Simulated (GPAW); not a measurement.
# Geometry or basis: what sets the conductance of a Li chain with CO on top of one atom, part 3 of 3

Aim: the conductance of a Li chain with CO on top of one atom after relaxation, and whether geometry, basis or functional moves it most.

GPAW 26.7.0; GPAW LCAO, PAW setups; relaxation of the junction within the symmetry of its start, lead ends held (the session's first sound run).

So far, transmission at the Fermi level (one spin): step 3 (GPAW, dzp, PBE, GPAW) 0.924; step 4 (basis szp(dzp), PBE, GPAW) 0.990; step 5 (basis sz(dzp), PBE, GPAW) 0.557; step 6 (LDA) 0.961; step 7 (the structure as built: geometry = "as built", PBE, GPAW) 0.351. Also open channels of the lead at the Fermi level (one spin): 1 in steps 3, 4, 6 and 7.

### 9. The levels side by side (continued)

The transmission, zone mean, sum over the listed spins by energy, zero at the Fermi level:

| energy (eV) | dzp | szp | sz | dzp-LDA | asbuilt |
| --- | --- | --- | --- | --- | --- |
| -2.000 | 0 | 0 | 0 | 0 | 0 |
| -1.500 | 0 | 0 | 0 | 0 | 0 |
| -1.000 | 0 | 0 | 0.208 | 0 | 0 |
| -0.500 | 0.788 | 0.895 | 0.627 | 0.844 | 0.259 |
| -0.300 | 0.900 | 0.970 | 0.665 | 0.942 | 0.324 |
| -0.075 | 0.926 | 0.989 | 0.607 | 0.962 | 0.355 |
| 0.000 | 0.924 | 0.990 | 0.557 | 0.961 | 0.351 |
| 0.500 | 0.831 | 0.955 | 0.106 | 0.876 | 0.234 |
| 1.000 | 0.168 | 0.349 | 2.3e-4 | 0.165 | 0.0919 |
| 1.500 | 3.4e-4 | 0.0106 | 0.00289 | 4.5e-4 | 0.0623 |
| 2.000 | 9.3e-4 | 7.7e-4 | 0.0691 | 7.6e-4 | 0.0933 |

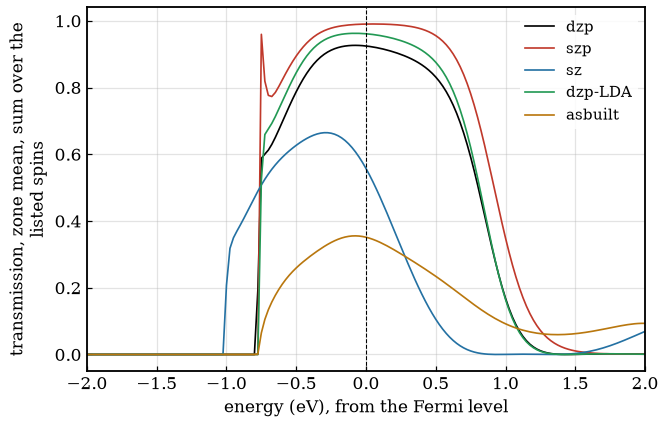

Transmission, zone mean, sum over the listed spins, plotted against energy.

### 10. A varied run

One more run, with changed settings.

This step: GPAW LCAO, PAW setups; Landauer transmission from Green's functions with principal layers (ASE), zero bias (GPAW 26.7.0).

Contents of run.py:

```python
import json
import numpy as np
from ase import Atoms
from ase.transport.calculators import TransportCalculator
from gpaw import GPAW, FermiDirac
from gpaw.lcao.tools import get_lcao_hamiltonian
from scipy.linalg import eigh

# The junction with lead layers at both ends, along the third cell vector
device = Atoms(
    ['Li', 'Li', 'Li', 'Li', 'Li', 'Li', 'Li', 'C', 'O', 'Li', 'Li', 'Li', 'Li', 'Li', 'Li'],
    positions=[
        [4.50000, 4.50000, 1.47500],
        [4.50000, 4.50000, 4.42500],
        [4.50000, 4.50000, 7.37500],
        [4.50000, 4.50000, 10.32500],
        [4.50000, 4.50000, 13.27500],
        [5.11854, 4.50000, 16.41438],
        [4.02738, 4.50000, 19.17500],
        [6.01252, 4.50000, 19.17500],
        [7.20497, 4.50000, 19.17500],
        [5.11854, 4.50000, 21.93562],
        [4.50000, 4.50000, 25.07500],
        [4.50000, 4.50000, 28.02500],
        [4.50000, 4.50000, 30.97500],
        [4.50000, 4.50000, 33.92500],
        [4.50000, 4.50000, 36.87500]],
    cell=[[9.0, 0.0, 0.0], [0.0, 9.0, 0.0], [0.0, 0.0, 38.35]],
    pbc=True)

# One principal layer of the lead: the first 3 atoms of the device
lead = Atoms(
    ['Li', 'Li', 'Li'],
    positions=[
        [4.50000, 4.50000, 1.47500],
        [4.50000, 4.50000, 4.42500],
        [4.50000, 4.50000, 7.37500]],
    cell=[[9.0, 0.0, 0.0], [0.0, 9.0, 0.0], [0.0, 0.0, 8.85]],
    pbc=True)

settings = dict(mode='lcao', basis='dzp', xc='PBE', h=0.18,
                occupations=FermiDirac(0.1), maxiter=60,
                mixer=dict(beta=0.1, nmaxold=8, weight=100.0),
                convergence=dict(density=0.0001))
energies = np.arange(-2, 2 + 1e-9, 0.025)
eta = 0.0001
n1, n2 = 1, 1
# k and -k transmit alike, so half of the mesh across the current serves
mesh = [(i, j) for i in range(n1) for j in range(n2) if (i, j) <= (-i % n1, -j % n2)]
weights = np.array([1 if (i, j) == (-i % n1, -j % n2) else 2 for i, j in mesh]) / (n1 * n2)

# [... helper functions left out ...]
fermi_lead = ground_state(lead, (1, 1, 1), 'lead.txt')
fermi_device = ground_state(device, (1, 1, 2), 'device.txt')
# [... loop over the mesh left out, but for ...]
        # Shift the lead onto the potential of the device's first layer
        shift = ((H[:, 0, 0] - H0[:, 0, 0]) / S0[0, 0]).real.mean()
# [...]
kT = 8.617333e-5 * 300
bias = [0.1, 0.2, 0.5, 1.0, 1.5, 2.0]
# [... integrals and printing left out ...]
```

Started as:

```
> OMP_NUM_THREADS=1 OPENBLAS_NUM_THREADS=1 python run.py
```

Log:

```text
basis functions: device 91, principal layer 15
Fermi level: lead -2.2147 eV, device -2.5609 eV; lead shifted by 0.4749 eV
largest coupling past the next layer 1.24e-08 eV, largest misfit of the first layer 0.024 eV
  E-E_F (eV)   T (one spin)  channels
    -2.000    2.0350e-17    0.0000
    -1.975    2.0220e-17    0.0000
    -1.950    2.0089e-17    0.0000
    -1.925    1.9956e-17    0.0000
    -1.900    1.9822e-17    0.0000
    -1.875    1.9687e-17    0.0000
    -1.850    1.9551e-17    0.0000
    -1.825    1.9413e-17    0.0000
    -1.800    1.9275e-17    0.0000
    -1.775    1.9136e-17    0.0000
    -1.750    1.8997e-17    0.0000
    -1.725    1.8857e-17    0.0000
    -1.700    1.8717e-17    0.0000
    -1.675    1.8576e-17    0.0000
    -1.650    1.8437e-17    0.0000
    -1.625    1.8298e-17    0.0000
[...]
1.825    1.9109e-03    1.0000
     1.850    1.8087e-03    1.0000
     1.875    1.6875e-03    1.0000
     1.900    1.5517e-03    1.0000
     1.925    1.4057e-03    1.0000
     1.950    1.2538e-03    1.0000
     1.975    1.1000e-03    1.0000
     2.000    9.4785e-04    1.0000
conductance at 300 K: 0.92396 G0 a cell; thermopower 0.3619 uV/K
current from the zero-bias T(E) at 0.1 V: 7.157 uA
current from the zero-bias T(E) at 0.2 V: 14.303 uA
current from the zero-bias T(E) at 0.5 V: 35.55 uA
current from the zero-bias T(E) at 1.0 V: 69.077 uA
current from the zero-bias T(E) at 1.5 V: 95.748 uA
current from the zero-bias T(E) at 2.0 V: 104.1 uA
```

It took 82 s on 1 thread of Intel Xeon Platinum 8375C at 2.90GHz (Ice Lake), shared host; peak memory 1.6 GiB.

The run finished. A setting was moved off its sound value on purpose, so it serves as a test and not as the result.

The fault put into the input: one k-point along the lead (lead_nz = 1).

Side by side:

| quantity | this run | sound run | difference |
| --- | --- | --- | --- |
| conductance (G₀) | 0.92396 | 0.92385 | 1.2e-4 |
| largest coupling past the next principal layer (eV) | 1.242e-8 | 1.280e-8 | -3.9e-10 |
| largest misfit of the first principal layer (eV) | 0.024191 | 0.0025656 | 0.0216 |
| shift that aligns the lead (eV) | 0.47489 | -0.0011619 | 0.476 |
| transmission at the Fermi level (one spin) | 0.92461 | 0.92445 | 1.6e-4 |

The two runs differ clearly in the shift that aligns the lead: 0.475 eV against -0.00116 eV.

### 11. Summary of results

| Item | Value |
| --- | --- |
| conductance | 0.924 G₀ |
| transmission at the Fermi level, mean of the spins | 0.924 |
| thermopower | about 0 (under 1.5 μV/K) |
| open channels of the lead there | 1 |

In the dzp basis the junction conducts 0.924 G₀ at 300 K, with T = 0.924 a spin at the Fermi level; the szp basis reaches that conductance within 10 %. Relaxation moved atoms by up to 0.65 Å and took the conductance from 0.350 to 0.924 G₀, as a ratio a larger change than the step from dzp to the minimal basis. The junction passes nearly all that the lead offers at the Fermi level. At the Fermi level one eigenchannel carries the current (0.92). Measured against the first run (dzp), the nearest curve is that of dzp-LDA (r.m.s. 0.032) and the farthest that of asbuilt (0.35). Over the compared runs wall time goes from 64 s (sz) to 91 s (asbuilt), on a shared host. The leads kept an estimated spacing and the cell its length, so the junction may be under some tension or compression. The geometry comes from the orbital basis, which tends to overbind, and kept the symmetry of the start, so a structure of lower symmetry may lie lower. The run had no spin polarisation, so a magnetic state, which chains and small molecules with open shells often have, wasn't tested. An evenly spaced straight chain is an idealisation: free chains tend to dimerise, zigzag or, where a band edge lies near the Fermi level, turn magnetic. The currents use the zero-bias T(E) throughout, which holds only while the bias is small against the distance to the nearest feature.

[Logs are printed without paths, hosts, clocks, repeated set-up lines and the standing remarks that a program may print on its own settings, such as how far it seeks lower states.]

[Hosts, paths, dates, database ids (printed as entryN), source tags and the programs' standing remarks are cut or masked in the printed files.]
